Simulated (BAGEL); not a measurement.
# GaPH4S (SMILES S[PH][GaH2]): levels of theory compared

Aim: a comparison of 4 runs (HF/6-31G*, B3LYP/6-31G*, PBE0/6-31G*, RI-MP2/6-31G*) of GaPH4S. 

The results are computed with BAGEL 1.2.2.

24 further runs of the same task are left out: 2 that didn't finish, 22 set aside as unsound or not needed.

### 1 The structure to begin with

GaPH4S has 7 atoms, charge 0, and is taken as a singlet. SMILES: `S[PH][GaH2]`. Geometry: a GFN2-xTB relaxation, a rough one for these elements and not checked as a minimum. This is one conformer, not always the lowest.

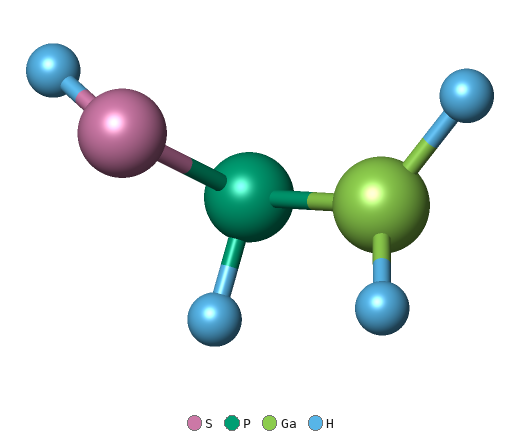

Viewed from a chosen angle; sulfur pink, phosphorus teal, gallium green, hydrogen blue.

### 2 The energy at HF/6-31G(d) (density fitting with qzvpp-jkfit, spherical functions) (run 1)

File calc.json:

```json
{ "bagel" : [

{
  "title" : "molecule",
  "basis" : "6-31gs.json",
  "df_basis" : "qzvpp-jkfit",
  "angstrom" : true,
  "geometry" : [
    { "atom" : "S", "xyz" : [   -1.317890,   -1.108650,   -0.053080 ] },
    { "atom" : "P", "xyz" : [   -0.723770,    0.819160,   -0.756430 ] },
    { "atom" : "Ga", "xyz" : [    1.161970,    0.436840,    0.603440 ] },
    { "atom" : "H", "xyz" : [   -2.630020,   -0.928090,   -0.192580 ] },
    { "atom" : "H", "xyz" : [   -0.113180,    0.350390,   -1.933390 ] },
    { "atom" : "H", "xyz" : [    1.228830,    0.917720,    2.108650 ] },
    { "atom" : "H", "xyz" : [    2.394060,   -0.487380,    0.223390 ] }
  ]
},
{
  "title" : "hf"
},
{
  "title" : "print",
  "file" : "orbitals.molden",
  "orbitals" : true
}

]}
```

The basis set 6-31G* is read from a file made from the Basis Set Exchange's data (not shown).

Launch:

```sh
$ BAGEL_NUM_THREADS=1 BAGEL calc.json > calc.out
```

Standard output:

```text
* using 1 threads per process

  ===============================================================
  ===============================================================

  *** Geometry ***

  { "atom" : "S", "xyz" : [     -2.490451,     -2.095045,     -0.100307 ] },
  { "atom" : "P", "xyz" : [     -1.367727,      1.547988,     -1.429446 ] },
  { "atom" : "Ga", "xyz" : [      2.195805,      0.825508,      1.140336 ] },
  { "atom" : "H", "xyz" : [     -4.970018,     -1.753836,     -0.363923 ] },
  { "atom" : "H", "xyz" : [     -0.213879,      0.662141,     -3.653578 ] },
  { "atom" : "H", "xyz" : [      2.322152,      1.734239,      3.984771 ] },
  { "atom" : "H", "xyz" : [      4.524118,     -0.921015,      0.422146 ] },

  Number of auxiliary basis functions:      594

  Since a DF basis is specified, we compute 2- and 3-index integrals:
    o Being stored without compression. Storage requirement is 0.027 GB

  Number of basis functions:       76
  Number of electrons      :       66

    * METHOD: MOLECULE                             0.40

  *** RHF ***

  === Nuclear Repulsion ===
   309.9875832626

      * DIIS with orbital gradients will be used.

  === RHF iteration (6-31gs.json) ===
      0      -2663.45426384          0.00791444           0.14
      1      -2663.50039500          0.00401058           0.14
      2      -2663.50640285          0.00132691           0.13
      3      -2663.50767434          0.00021411           0.13
      4      -2663.50773868          0.00005746           0.13
      5      -2663.50774433          0.00001679           0.13
      6      -2663.50774487          0.00000527           0.13
      7      -2663.50774492          0.00000171           0.13
      8      -2663.50774492          0.00000066           0.13
      9      -2663.50774493          0.00000026           0.13
     10      -2663.50774493          0.00000011           0.13
     11      -2663.50774493          0.00000003           0.13
     12      -2663.50774493          0.00000001           0.13
     13      -2663.50774493          0.00000000           0.13
    * SCF iteration converged.

    * Permanent dipole moment:
           (   -0.013132,    -0.398244,     0.322202) a.u.

    * METHOD: HF                                   2.15

    * METHOD: PRINT                                0.01

  ===============================================================
```

It took 2.8 s on 1 thread of Arm Neoverse V2, shared host; peak memory 0.14 GiB.

### 3 The energy at B3LYP/6-31G(d) (density fitting with qzvpp-jkfit, spherical functions) (run 2)

File calc.json:

```json
{ "bagel" : [

{
  "title" : "molecule",
  "basis" : "6-31gs.json",
  "df_basis" : "qzvpp-jkfit",
  "angstrom" : true,
  "geometry" : [
    { "atom" : "S", "xyz" : [      -1.317890,      -1.108650,      -0.053080 ] },
    { "atom" : "P", "xyz" : [      -0.723770,       0.819160,      -0.756430 ] },
    { "atom" : "Ga", "xyz" : [       1.161970,       0.436840,       0.603440 ] },
    { "atom" : "H", "xyz" : [      -2.630020,      -0.928090,      -0.192580 ] },
    { "atom" : "H", "xyz" : [      -0.113180,       0.350390,      -1.933390 ] },
    { "atom" : "H", "xyz" : [       1.228830,       0.917720,       2.108650 ] },
    { "atom" : "H", "xyz" : [       2.394060,      -0.487380,       0.223390 ] }
  ]
},

{
  "title" : "ks",
  "xc_func" : "b3lyp"
},

{
  "title" : "print",
  "file" : "orbitals.molden",
  "orbitals" : true
}

]}
```

The basis set 6-31G* is read from a file made from the Basis Set Exchange's data (not shown).

Launch:

```sh
$ BAGEL_NUM_THREADS=1 BAGEL calc.json > calc.out
```

Standard output:

```text
* using 1 threads per process

  ===============================================================
  ===============================================================

  *** Geometry ***

  { "atom" : "S", "xyz" : [     -2.490451,     -2.095045,     -0.100307 ] },
  { "atom" : "P", "xyz" : [     -1.367727,      1.547988,     -1.429446 ] },
  { "atom" : "Ga", "xyz" : [      2.195805,      0.825508,      1.140336 ] },
  { "atom" : "H", "xyz" : [     -4.970018,     -1.753836,     -0.363923 ] },
  { "atom" : "H", "xyz" : [     -0.213879,      0.662141,     -3.653578 ] },
  { "atom" : "H", "xyz" : [      2.322152,      1.734239,      3.984771 ] },
  { "atom" : "H", "xyz" : [      4.524118,     -0.921015,      0.422146 ] },

  Number of auxiliary basis functions:      594

  Since a DF basis is specified, we compute 2- and 3-index integrals:
    o Being stored without compression. Storage requirement is 0.027 GB

  Number of basis functions:       76
  Number of electrons      :       66

    * METHOD: MOLECULE                             0.41

  *** Kohn-Sham DFT ***

    * Removing 11788 points whose weight is below 1.00e-10
    * Grid points: 92554

  === Nuclear Repulsion ===
   309.9875832626

       - DIIS with orbital gradients will be used.

  === KS iteration (b3lyp / 6-31gs.json) ===
      0      -2597.10783260          0.11531144           0.44
      1      -2368.91243774          0.16962237           0.42
      2      -2389.49563148          0.10733277           0.42
      3      -2545.51789005          0.13338439           0.42
      4      -2654.40380253          0.09915030           0.42
      5      -2607.63479911          0.33265476           0.42
      6      -2620.14169821          0.27961962           0.43
      7      -2560.45546857          0.17311335           0.43
      8      -2625.29916509          0.12750261           0.42
      9      -2655.25403782          0.09110286           0.42
     10      -2658.98400292          0.07954923           0.42
     11      -2666.39085374          0.01471229           0.43
     12      -2666.25116396          0.01869809           0.43
     13      -2666.54702897          0.00489180           0.43
     14      -2666.55257991          0.00234695           0.43
     15      -2666.55622229          0.00021806           0.43
     16      -2666.55624859          0.00010903           0.43
     17      -2666.55625532          0.00002553           0.43
     18      -2666.55625572          0.00000415           0.44
     19      -2666.55625573          0.00000126           0.43
     20      -2666.55625573          0.00000040           0.43
     21      -2666.55625573          0.00000016           0.43
     22      -2666.55625573          0.00000004           0.43
     23      -2666.55625573          0.00000002           0.43
     24      -2666.55625573          0.00000001           0.43
    * SCF iteration converged.

    * Permanent dipole moment:
           (    0.107302,    -0.294564,     0.331888) a.u.

    * METHOD: KS                                  11.07

    * METHOD: PRINT                                0.01

  ===============================================================
```

Wall time 12 s (1 thread of Arm Neoverse V2, shared host); peak memory 0.4 GiB.

Run 3 isn't shown in full; the table further down has it.

### 4 The energy at RI-MP2/6-31G(d) (density fitting with qzvpp-jkfit, spherical functions) (run 4)

File input.json:

```json
{ "bagel" : [

{
  "title" : "molecule",
  "basis" : "6-31gs.json",
  "df_basis" : "qzvpp-jkfit",
  "angstrom" : true,
  "geometry" : [
    { "atom" : "S", "xyz" : [      -1.317890,      -1.108650,      -0.053080 ] },
    { "atom" : "P", "xyz" : [      -0.723770,       0.819160,      -0.756430 ] },
    { "atom" : "Ga", "xyz" : [       1.161970,       0.436840,       0.603440 ] },
    { "atom" : "H", "xyz" : [      -2.630020,      -0.928090,      -0.192580 ] },
    { "atom" : "H", "xyz" : [      -0.113180,       0.350390,      -1.933390 ] },
    { "atom" : "H", "xyz" : [       1.228830,       0.917720,       2.108650 ] },
    { "atom" : "H", "xyz" : [       2.394060,      -0.487380,       0.223390 ] }
  ]
},

{ "title" : "hf" },

{ "title" : "mp2", "ncore" : 19 }

]}
```

The basis set 6-31G* is read from a file made from the Basis Set Exchange's data (not shown).

Launch:

```sh
$ BAGEL_NUM_THREADS=1 BAGEL input.json > input.out
```

Standard output:

```text
* using 1 threads per process

  ===============================================================
  ===============================================================

  *** Geometry ***

  { "atom" : "S", "xyz" : [     -2.490451,     -2.095045,     -0.100307 ] },
  { "atom" : "P", "xyz" : [     -1.367727,      1.547988,     -1.429446 ] },
  { "atom" : "Ga", "xyz" : [      2.195805,      0.825508,      1.140336 ] },
  { "atom" : "H", "xyz" : [     -4.970018,     -1.753836,     -0.363923 ] },
  { "atom" : "H", "xyz" : [     -0.213879,      0.662141,     -3.653578 ] },
  { "atom" : "H", "xyz" : [      2.322152,      1.734239,      3.984771 ] },
  { "atom" : "H", "xyz" : [      4.524118,     -0.921015,      0.422146 ] },

  Number of auxiliary basis functions:      594

  Since a DF basis is specified, we compute 2- and 3-index integrals:
    o Being stored without compression. Storage requirement is 0.027 GB

  Number of basis functions:       76
  Number of electrons      :       66

    * METHOD: MOLECULE                             0.41

  *** RHF ***

  === Nuclear Repulsion ===
   309.9875832626

      * DIIS with orbital gradients will be used.

  === RHF iteration (6-31gs.json) ===
      0      -2663.45426384          0.00791444           0.13
      1      -2663.50039500          0.00401058           0.13
      2      -2663.50640285          0.00132691           0.13
      3      -2663.50767434          0.00021411           0.13
      4      -2663.50773868          0.00005746           0.13
      5      -2663.50774433          0.00001679           0.13
      6      -2663.50774487          0.00000527           0.14
      7      -2663.50774492          0.00000171           0.13
      8      -2663.50774492          0.00000066           0.14
      9      -2663.50774493          0.00000026           0.13
     10      -2663.50774493          0.00000011           0.13
     11      -2663.50774493          0.00000003           0.13
     12      -2663.50774493          0.00000001           0.13
     13      -2663.50774493          0.00000000           0.13
    * SCF iteration converged.

    * Permanent dipole moment:
           (   -0.013132,    -0.398244,     0.322202) a.u.

    * METHOD: HF                                   2.14

  *** RHF ***

  === Nuclear Repulsion ===
   309.9875832626

      * DIIS with orbital gradients will be used.

  === RHF iteration (6-31gs.json) ===
      0      -2663.50774493          0.00000000           0.13
    * SCF iteration converged.

    * Permanent dipole moment:
           (   -0.013132,    -0.398244,     0.322202) a.u.

  === DF-MP2 calculation ===

    * freezing 19 orbitals
    * 3-index integral transformation done
    * assembly done

      MP2 correlation energy:   -0.4575613104      0.04

      MP2 total energy:       -2663.9653062363

    * METHOD: MP2                                  0.32

  ===============================================================
```

Run time: 3.3 s. Hardware: 1 thread of Arm Neoverse V2, shared host; peak memory 0.14 GiB.

### 5 The series

```
run                                                                  level  frozen core orbitals   energy (Eh)  dipole moment (D)  HOMO energy (eV)  LUMO energy (eV)  wall time
  1      HF/6-31G* (density fitting with qzvpp-jkfit, spherical functions)                     –  -2663.507745               1.30             -9.81              0.86      2.8 s
  2   B3LYP/6-31G* (density fitting with qzvpp-jkfit, spherical functions)                     –  -2666.556256               1.16             -7.05             -2.14       12 s
  3    PBE0/6-31G* (density fitting with qzvpp-jkfit, spherical functions)                     –  -2665.946581               1.12             -7.33             -1.93       12 s
  4  RI-MP2/6-31G* (density fitting with qzvpp-jkfit, spherical functions)                    19  -2663.965306                  –                 –                 –      3.3 s
```

### 6 Outcome

```
                                           quantity           value
                                run 4: total energy  -2663.96531 Eh
run 4: correlation energy (19 core orbitals frozen)      -457.6 mEh
```

**Reading.** Over runs 1, 2, 3 the dipole moment (its size) runs from 1.12 D (PBE0/6-31G*) to 1.30 D (HF/6-31G*). Over runs 1, 2, 3 the HOMO–LUMO gap runs from 4.91 eV (B3LYP/6-31G*) to 10.68 eV (HF/6-31G*). Exact exchange widens orbital gaps. Totals of different functionals can't be ranked against each other. All runs together took 30 s, the longest 12 s.
